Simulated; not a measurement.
Geometry relaxation, with input and output: Si4H11OF (part 3 of 3)

Continued. System: Si4H11OF. Method: RKS PBE0-D4/def2-SVP. The input holds or restrains some coordinates.

Geometry of the input (Å):
```
Si -0.2049  0.5022  -0.0090
Si 1.4123  -1.4191  1.2505
Si -0.4064  1.1619  -2.2309
Si -2.0954  -0.6153  0.8248
F  -0.2281  1.8157  0.9731
H  1.9633  0.1029  0.4258
O  1.8411  1.0469  -0.3290
H  2.8244  -1.7260  1.5606
H  0.7536  -1.4558  2.5611
H  0.9437  -2.5914  0.5023
H  -0.0113  2.5494  -2.5019
H  0.4210  0.3143  -3.0939
H  -1.7928  1.0289  -2.7046
H  -2.1701  -1.9798  0.2983
H  -2.2035  -0.7050  2.2826
H  -3.3147  0.0713  0.3809
H  2.2677  1.8991  -0.1907
```

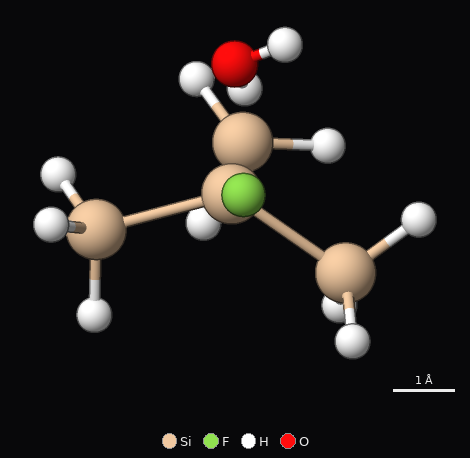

The geometry at step 26 of the log (ball-and-stick view, seen at a tilt).

## Trajectory as extended XYZ, continued
```
17
Properties=species:S:1:pos:R:3:forces:R:3 step=20 energy=-36421.25912
Si   -0.2632    0.8154    0.0340    1.2492   0.3827   0.3115
Si    1.2207   -1.5010    0.6044   -0.3225  -0.4212  -0.0937
Si   -0.1126    0.7132   -2.3004    0.0123   0.0071  -0.0507
Si   -1.9745   -0.3409    1.1762    0.0036  -0.0447   0.0687
F    -0.7189    2.3336    0.5331    0.1030  -0.2803  -0.0974
H     1.6327    0.2680    0.5718    0.2606   1.6541  -0.1903
O     1.7560    1.4556    0.3476   -1.3557  -1.2849   0.2608
H     2.6902   -1.8263    0.5840   -0.0314   0.0137  -0.0264
H     0.6652   -2.0365    1.8911    0.0168   0.0158  -0.0188
H     0.5810   -2.2638   -0.5255    0.0355   0.0525   0.0742
H    -0.0090    2.1203   -2.8014   -0.0056  -0.0668   0.0123
H     1.0875   -0.0707   -2.7251   -0.0463   0.0315   0.0163
H    -1.3470    0.0719   -2.8598    0.0619   0.0231   0.0360
H    -1.9664   -1.8060    0.8629    0.0008   0.1077   0.0106
H    -1.7675   -0.1405    2.6485   -0.0208  -0.0235  -0.0972
H    -3.2965    0.2448    0.7798    0.0570  -0.0076   0.0183
H     1.8225    1.9630    1.1787   -0.0186  -0.1591  -0.2341
17
Properties=species:S:1:pos:R:3:forces:R:3 step=21 energy=-36421.26409
Si   -0.2633    0.8181    0.0275    1.2730   0.4916   0.3697
Si    1.2223   -1.5001    0.5861   -0.3018  -0.4250  -0.1122
Si   -0.1005    0.6993   -2.3050    0.0155  -0.0036  -0.0428
Si   -1.9694   -0.3293    1.1846    0.0264  -0.0357   0.0543
F    -0.7405    2.3431    0.4903    0.1160  -0.3130  -0.1015
H     1.6285    0.2706    0.5947    0.2362   1.6082  -0.1450
O     1.7444    1.4637    0.3980   -1.3929  -1.2721   0.1984
H     2.6876   -1.8389    0.5149   -0.0408   0.0130  -0.0175
H     0.6975   -2.0462    1.8817    0.0168   0.0138  -0.0239
H     0.5431   -2.2451   -0.5330    0.0380   0.0453   0.0715
H    -0.0178    2.1019   -2.8203   -0.0048  -0.0557   0.0117
H     1.1098   -0.0717   -2.7225   -0.0360   0.0258   0.0147
H    -1.3253    0.0343   -2.8560    0.0514   0.0198   0.0287
H    -1.9689   -1.7919    0.8679   -0.0037   0.0783   0.0139
H    -1.7513   -0.1312    2.6545   -0.0158  -0.0188  -0.0782
H    -3.2886    0.2661    0.7977    0.0432  -0.0051   0.0121
H     1.7922    1.9574    1.2390   -0.0207  -0.1669  -0.2538
17
Properties=species:S:1:pos:R:3:forces:R:3 step=22 energy=-36421.27298
Si   -0.2778    0.8519    0.0074    1.4073   0.6005   0.5359
Si    1.1948   -1.4864    0.5141   -0.1067  -0.4985  -0.1115
Si   -0.0502    0.6551   -2.3161   -0.0506   0.0369  -0.0111
Si   -1.9287   -0.3137    1.2229   -0.0467   0.1243  -0.0185
F    -0.7939    2.3908    0.3824    0.1382  -0.4342  -0.1258
H     1.5870    0.2817    0.6561    0.2054   1.4022  -0.0751
O     1.7002    1.4845    0.5294   -1.5360  -1.1412   0.0891
H     2.6475   -1.8519    0.3243   -0.1070   0.0168   0.0066
H     0.7533   -2.0653    1.8308    0.0159   0.0128  -0.0682
H     0.4323   -2.2076   -0.5713    0.0435   0.0910   0.0919
H    -0.0237    2.0436   -2.8705    0.0075  -0.0386  -0.0148
H     1.1904   -0.0805   -2.7021   -0.0154   0.0212   0.0384
H    -1.2451   -0.0727   -2.8510    0.0424   0.0096   0.0187
H    -1.9651   -1.7725    0.9134    0.0347   0.0234  -0.0202
H    -1.6870   -0.1122    2.6842    0.0231   0.0025  -0.0149
H    -3.2363    0.3111    0.8529   -0.0301  -0.0229   0.0289
H     1.7022    1.9444    1.3931   -0.0255  -0.2058  -0.3494
17
Properties=species:S:1:pos:R:3:forces:R:3 step=23 energy=-36421.27219 accepted=F
Si   -0.2805    0.8473   -0.0007    1.3052   0.9581   0.5125
Si    1.2282   -1.4810    0.4424   -0.2602  -0.6928  -0.1320
Si   -0.0158    0.6224   -2.3205    0.0035  -0.0519  -0.0092
Si   -1.9520   -0.2427    1.2572    0.1744  -0.0991  -0.0372
F    -0.8425    2.3946    0.2597    0.1867  -0.3528  -0.0589
H     1.5745    0.2835    0.7005    0.1515   1.2912   0.0874
O     1.6497    1.4954    0.6623   -1.6070  -0.9957   0.0505
H     2.6527   -1.9023    0.1353   -0.2309   0.1233   0.0336
H     0.8399   -2.1074    1.7615    0.0595   0.0358  -0.1525
H     0.3540   -2.1335   -0.6169    0.1681   0.1170   0.1850
H    -0.0306    1.9816   -2.9481    0.0032  -0.0654   0.0458
H     1.2659   -0.0818   -2.6297   -0.0375   0.0344  -0.0253
H    -1.1666   -0.1835   -2.8447    0.0651   0.0295   0.0212
H    -1.9473   -1.6944    0.9258   -0.0672  -0.0632   0.0400
H    -1.6298   -0.0556    2.7035   -0.0130   0.0146   0.0252
H    -3.2953    0.3463    0.9608    0.0853   0.0327  -0.0230
H     1.5952    1.9113    1.5517    0.0132  -0.3157  -0.5631
17
Properties=species:S:1:pos:R:3:forces:R:3 step=24 energy=-36421.28758
Si   -0.2794    0.8472   -0.0057    1.4026   0.6595   0.5946
Si    1.1976   -1.4886    0.5000   -0.1504  -0.4759  -0.1675
Si   -0.0382    0.6464   -2.3265    0.0242  -0.0463  -0.0081
Si   -1.9301   -0.2828    1.2383    0.0096   0.0311  -0.0357
F    -0.8070    2.3884    0.3192    0.0847  -0.2628  -0.0736
H     1.5784    0.2789    0.6771    0.1637   1.3841   0.0420
O     1.6752    1.4868    0.5908   -1.5259  -1.2066  -0.1578
H     2.6394   -1.8496    0.2482   -0.0782   0.0040   0.0058
H     0.7896   -2.1186    1.8040    0.0146   0.0461  -0.0651
H     0.3935   -2.1576   -0.5862    0.0486   0.0287   0.0637
H    -0.0292    2.0184   -2.9197   -0.0068  -0.0264   0.0218
H     1.2258   -0.0703   -2.6691   -0.0152   0.0127  -0.0067
H    -1.2069   -0.1238   -2.8575    0.0312   0.0097   0.0104
H    -1.9558   -1.7396    0.9225   -0.0051  -0.0073   0.0075
H    -1.6418   -0.0859    2.6915    0.0089   0.0084  -0.0012
H    -3.2545    0.3294    0.9090    0.0064  -0.0035   0.0156
H     1.6431    1.9216    1.4639   -0.0130  -0.1557  -0.2457
17
Properties=species:S:1:pos:R:3:forces:R:3 step=25 energy=-36421.29656
Si   -0.2887    0.8569   -0.0024    1.4869   0.6289   0.4454
Si    1.2061   -1.4805    0.4395   -0.2254  -0.5111  -0.0437
Si   -0.0090    0.6106   -2.3158   -0.0051   0.0069  -0.0229
Si   -1.9359   -0.2547    1.2584    0.0644  -0.0026   0.0296
F    -0.8264    2.4032    0.2550    0.0660  -0.1911  -0.0175
H     1.5545    0.2812    0.7136    0.1617   1.2912   0.0326
O     1.6469    1.4912    0.6580   -1.6015  -1.1615  -0.2378
H     2.6355   -1.8589    0.1531   -0.0644   0.0369  -0.0044
H     0.8126   -2.1276    1.7407    0.0332   0.0019  -0.0724
H     0.3696   -2.1285   -0.6361    0.0481   0.0444   0.0600
H    -0.0328    1.9761   -2.9236   -0.0037  -0.0269  -0.0038
H     1.2753   -0.0755   -2.6485   -0.0199   0.0147   0.0216
H    -1.1538   -0.1942   -2.8478    0.0309   0.0060   0.0154
H    -1.9670   -1.7129    0.9520   -0.0054  -0.0142   0.0040
H    -1.6016   -0.0494    2.7012   -0.0202  -0.0029   0.0054
H    -3.2707    0.3548    0.9655    0.0454   0.0095  -0.0030
H     1.5855    1.9084    1.5372    0.0091  -0.1302  -0.2084
17
Properties=species:S:1:pos:R:3:forces:R:3 step=26 energy=-36421.30657
Si   -0.2925    0.8772   -0.0231    1.4684   0.5857   0.6367
Si    1.1919   -1.4707    0.3974   -0.1661  -0.6080  -0.0977
Si    0.0204    0.5836   -2.3294   -0.0003  -0.0104  -0.0382
Si   -1.9097   -0.2243    1.2858    0.0417   0.0236   0.0021
F    -0.8522    2.4206    0.1776    0.0904  -0.1159  -0.0206
H     1.5203    0.2793    0.7575    0.1375   1.1617   0.1058
O     1.6048    1.4912    0.7571   -1.6683  -1.0008  -0.2880
H     2.6053   -1.8470    0.0297   -0.0939   0.0462   0.0135
H     0.8509   -2.1776    1.6873    0.0340   0.0518  -0.1241
H     0.3080   -2.0835   -0.6686    0.0880   0.0723   0.1114
H    -0.0471    1.9296   -2.9808    0.0044  -0.0598   0.0145
H     1.3345   -0.0683   -2.6209   -0.0511   0.0378   0.0157
H    -1.0893   -0.2816   -2.8480    0.0628   0.0398   0.0408
H    -1.9523   -1.6824    0.9852   -0.0120  -0.0279   0.0069
H    -1.5443   -0.0163    2.7220   -0.0057   0.0048  -0.0183
H    -3.2479    0.3920    1.0218    0.0467  -0.0053   0.0029
H     1.4991    1.8781    1.6496    0.0236  -0.1954  -0.3636
17
Properties=species:S:1:pos:R:3:forces:R:3 step=27 energy=-36421.31178
Si   -0.2973    0.8868   -0.0312    1.5211   0.5654   0.6647
Si    1.1837   -1.4661    0.3735   -0.1456  -0.6173  -0.1227
Si    0.0388    0.5716   -2.3324   -0.0127  -0.0387  -0.0394
Si   -1.8986   -0.2106    1.2993    0.0259   0.0510   0.0110
F    -0.8496    2.4343    0.1305    0.0430  -0.0717   0.0131
H     1.5001    0.2762    0.7793    0.1209   1.1113   0.1525
O     1.5782    1.4882    0.8090   -1.6807  -0.9586  -0.3497
H     2.5878   -1.8295   -0.0386   -0.0905   0.0385   0.0198
H     0.8706   -2.2109    1.6499    0.0319   0.0666  -0.1283
H     0.2764   -2.0523   -0.6888    0.0949   0.0602   0.1149
H    -0.0560    1.9000   -3.0179    0.0049  -0.0729   0.0384
H     1.3694   -0.0577   -2.6008   -0.0620   0.0402   0.0093
H    -1.0503   -0.3320   -2.8313    0.0779   0.0541   0.0288
H    -1.9512   -1.6715    1.0121   -0.0008  -0.0137   0.0016
H    -1.5097    0.0095    2.7284   -0.0089  -0.0009  -0.0281
H    -3.2381    0.4093    1.0520    0.0394  -0.0116   0.0061
H     1.4458    1.8550    1.7070    0.0414  -0.2019  -0.3919
17
Properties=species:S:1:pos:R:3:forces:R:3 step=28 energy=-36421.31756
Si   -0.3003    0.8967   -0.0424    1.5400   0.4799   0.7783
Si    1.1727   -1.4631    0.3511   -0.1168  -0.5780  -0.1355
Si    0.0531    0.5540   -2.3366   -0.0134  -0.0164  -0.0541
Si   -1.8864   -0.1893    1.3107    0.0183   0.0192   0.0021
F    -0.8437    2.4448    0.1050    0.0066   0.0202  -0.0074
H     1.4776    0.2702    0.8015    0.1066   1.0935   0.1817
O     1.5527    1.4814    0.8575   -1.6500  -0.9888  -0.5285
H     2.5688   -1.8036   -0.0974   -0.0536   0.0188   0.0140
H     0.8865   -2.2419    1.6105    0.0240   0.0579  -0.0875
H     0.2513   -2.0300   -0.7052    0.0672   0.0343   0.0742
H    -0.0691    1.8689   -3.0430    0.0049  -0.0672   0.0351
H     1.4006   -0.0445   -2.5878   -0.0529   0.0312   0.0111
H    -1.0095   -0.3836   -2.8283    0.0698   0.0566   0.0349
H    -1.9367   -1.6533    1.0341   -0.0074   0.0017   0.0127
H    -1.4778    0.0437    2.7330   -0.0069  -0.0041  -0.0363
H    -3.2312    0.4238    1.0800    0.0259  -0.0084   0.0042
H     1.3912    1.8260    1.7571    0.0377  -0.1505  -0.2992
17
Properties=species:S:1:pos:R:3:forces:R:3 step=29 energy=-36421.32114
Si   -0.3060    0.9015   -0.0471    1.6032   0.4257   0.7596
Si    1.1605   -1.4646    0.3327   -0.0727  -0.4896  -0.1308
Si    0.0653    0.5489   -2.3352   -0.0105  -0.0281  -0.0292
Si   -1.8806   -0.1779    1.3168   -0.0133   0.0154   0.0311
F    -0.8307    2.4549    0.0815   -0.0453   0.0695   0.0207
H     1.4556    0.2612    0.8172    0.1082   1.0964   0.1785
O     1.5361    1.4715    0.8842   -1.6153  -1.0764  -0.7609
H     2.5518   -1.7734   -0.1407    0.0036  -0.0040  -0.0008
H     0.9037   -2.2656    1.5783    0.0047   0.0161  -0.0114
H     0.2371   -2.0256   -0.7164    0.0036   0.0005   0.0063
H    -0.0814    1.8471   -3.0635   -0.0006  -0.0328   0.0294
H     1.4271   -0.0200   -2.5667   -0.0254   0.0119  -0.0025
H    -0.9713   -0.4195   -2.8142    0.0404   0.0307   0.0063
H    -1.9398   -1.6475    1.0664    0.0131   0.0281  -0.0032
H    -1.4546    0.0750    2.7306   -0.0094  -0.0074  -0.0262
H    -3.2263    0.4342    1.0959    0.0011  -0.0046   0.0050
H     1.3533    1.8001    1.7803    0.0147  -0.0514  -0.0720
17
Properties=species:S:1:pos:R:3:forces:R:3 step=30 energy=-36421.32205
Si   -0.3070    0.9014   -0.0508    1.5777   0.4379   0.8116
Si    1.1592   -1.4661    0.3212   -0.0661  -0.4637  -0.1150
Si    0.0722    0.5411   -2.3360   -0.0138   0.0028  -0.0214
Si   -1.8816   -0.1628    1.3232    0.0023  -0.0340   0.0049
F    -0.8339    2.4548    0.0757   -0.0221   0.0718  -0.0032
H     1.4467    0.2567    0.8206    0.1126   1.0929   0.1794
O     1.5277    1.4664    0.8980   -1.5897  -1.1008  -0.8682
H     2.5481   -1.7681   -0.1623    0.0098  -0.0018  -0.0039
H     0.9151   -2.2674    1.5673    0.0003  -0.0056   0.0073
H     0.2309   -2.0279   -0.7208   -0.0113  -0.0092  -0.0103
H    -0.0913    1.8375   -3.0609    0.0012  -0.0123   0.0042
H     1.4408   -0.0090   -2.5670   -0.0089   0.0054   0.0052
H    -0.9492   -0.4391   -2.8179    0.0155   0.0125   0.0053
H    -1.9317   -1.6322    1.0717   -0.0063   0.0137   0.0096
H    -1.4514    0.0902    2.7348   -0.0007   0.0006  -0.0154
H    -3.2311    0.4419    1.1084    0.0033   0.0034  -0.0027
H     1.3363    1.7827    1.7946   -0.0037  -0.0135   0.0125
17
Properties=species:S:1:pos:R:3:forces:R:3 step=31 energy=-36421.32227
Si   -0.3050    0.9010   -0.0518    1.5366   0.4559   0.8193
Si    1.1578   -1.4677    0.3253   -0.0559  -0.4611  -0.1339
Si    0.0693    0.5437   -2.3383    0.0093   0.0085  -0.0078
Si   -1.8802   -0.1655    1.3200   -0.0018  -0.0029   0.0014
F    -0.8349    2.4550    0.0769   -0.0004   0.0250  -0.0049
H     1.4472    0.2565    0.8187    0.1161   1.0924   0.1820
O     1.5292    1.4660    0.8977   -1.5862  -1.1111  -0.8925
H     2.5464   -1.7688   -0.1603    0.0068  -0.0045  -0.0023
H     0.9185   -2.2658    1.5742   -0.0028  -0.0021   0.0103
H     0.2281   -2.0347   -0.7130   -0.0083  -0.0034  -0.0086
H    -0.0967    1.8408   -3.0596   -0.0006   0.0008  -0.0031
H     1.4396   -0.0010   -2.5679    0.0026   0.0003  -0.0019
H    -0.9465   -0.4380   -2.8256   -0.0012  -0.0001   0.0093
H    -1.9356   -1.6352    1.0750   -0.0001   0.0061   0.0009
H    -1.4479    0.0916    2.7295   -0.0016   0.0002   0.0005
H    -3.2274    0.4436    1.1037   -0.0016  -0.0007   0.0004
H     1.3380    1.7787    1.7952   -0.0109  -0.0034   0.0309
17
Properties=species:S:1:pos:R:3:forces:R:3 step=32 energy=-36421.32247
Si   -0.3065    0.8990   -0.0515    1.5430   0.4986   0.7963
Si    1.1589   -1.4685    0.3237   -0.0716  -0.4720  -0.1298
Si    0.0717    0.5461   -2.3392   -0.0032   0.0024   0.0093
Si   -1.8825   -0.1650    1.3225    0.0022   0.0025  -0.0048
F    -0.8336    2.4551    0.0760   -0.0034  -0.0066  -0.0022
H     1.4475    0.2563    0.8154    0.1226   1.1014   0.1730
O     1.5288    1.4658    0.8950   -1.5836  -1.1243  -0.8599
H     2.5470   -1.7726   -0.1620    0.0010  -0.0003  -0.0003
H     0.9190   -2.2627    1.5757   -0.0003  -0.0016   0.0003
H     0.2268   -2.0365   -0.7130    0.0003  -0.0015   0.0008
H    -0.1003    1.8420   -3.0614   -0.0007   0.0000  -0.0005
H     1.4441    0.0067   -2.5694    0.0001   0.0001   0.0006
H    -0.9413   -0.4400   -2.8231    0.0013  -0.0007   0.0003
H    -1.9360   -1.6350    1.0807    0.0000  -0.0005   0.0009
H    -1.4516    0.0963    2.7316    0.0001   0.0002   0.0007
H    -3.2304    0.4419    1.1037    0.0003   0.0009  -0.0007
H     1.3383    1.7713    1.7954   -0.0079   0.0014   0.0159
```

## Key numbers

- outcome: converged under the restraints of the input
- total energy: −36421.3225 eV
- mean-field energy: −36420.8904 eV
- dispersion energy: −0.4321 eV
- SCF solution under orbital rotations: stable
- largest force (length of the vector) at the end, held atoms and coordinates included: 2.124 eV/Å
- dipole moment: 1.04 D
- wall time: 35 s (CPU time 61 s)
- peak memory: 0.92 GiB

Hardware: one NVIDIA H100 GPU, with 4 threads of AMD EPYC 7R13. The host and GPU were shared, and the program was a development build.
